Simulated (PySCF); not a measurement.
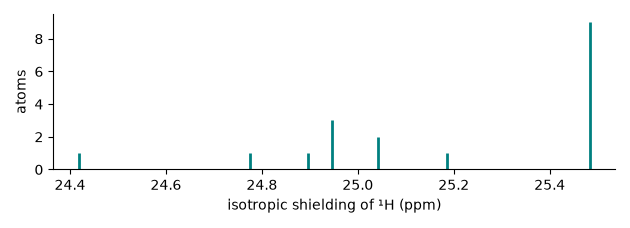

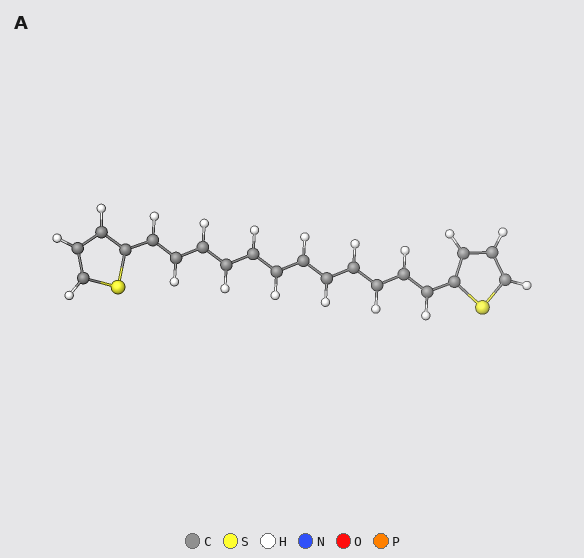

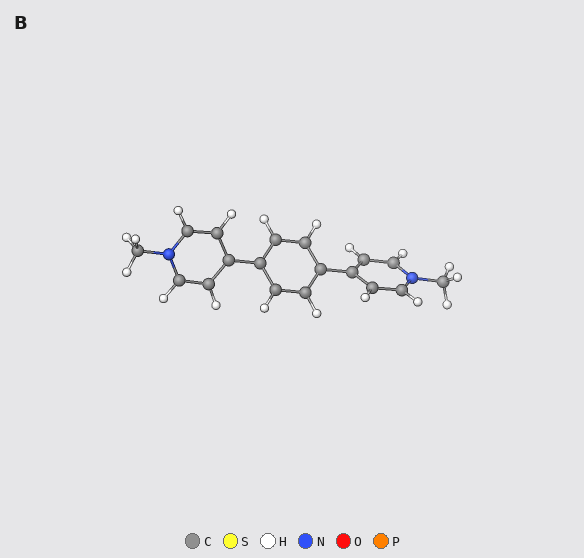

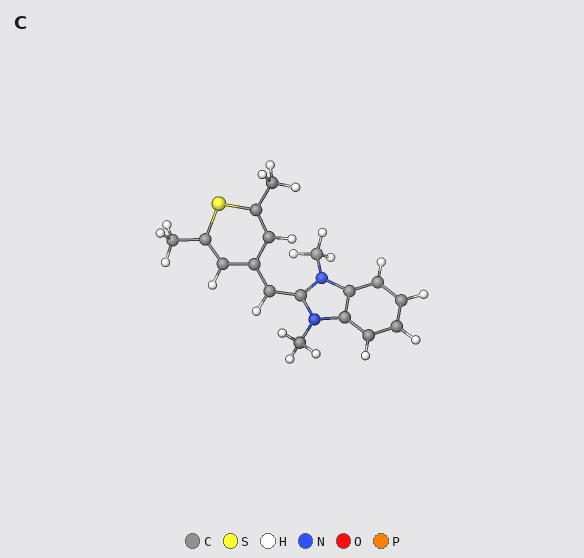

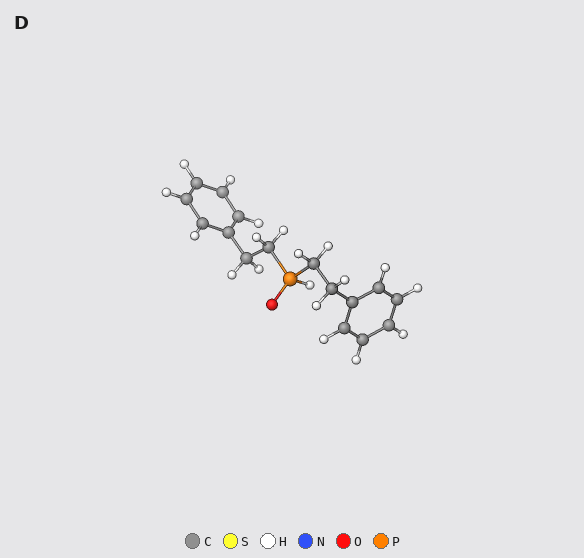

The sticks are computed shieldings of one of the molecules, for one fixed geometry (GFN2-xTB) with near-equal lines merged to their mean. Low shielding means a high chemical shift. Method: GIAO KT3/pcSseg-1 NMR shielding, non-relativistic, gas phase (PySCF 2.14.0).

### Which molecule gives this pattern?

A, `C(/C=C/C=C/C=C/c1cccs1)=C\C=C\C=C\c1cccs1`. Its 18 H atoms give lines at 24.42, 24.77, 24.90, 24.95 (3 atoms), 25.04 (2 atoms), 25.19, 25.48 (9 atoms) ppm.

The geometry is semi-empirical. Around P such bond lengths and angles can be off by a tenth of an ångström or more and by several degrees, and values that hang on the shape move with them.

Time and hardware: 4 timed runs behind this (KT3/pcSseg-1 NMR shielding; inputs of 37 to 40 atoms) needed 39 to 93 s of wall time each, on one thread of various Arm Neoverse and Intel Xeon processors. The hosts were shared, so the times are rough.
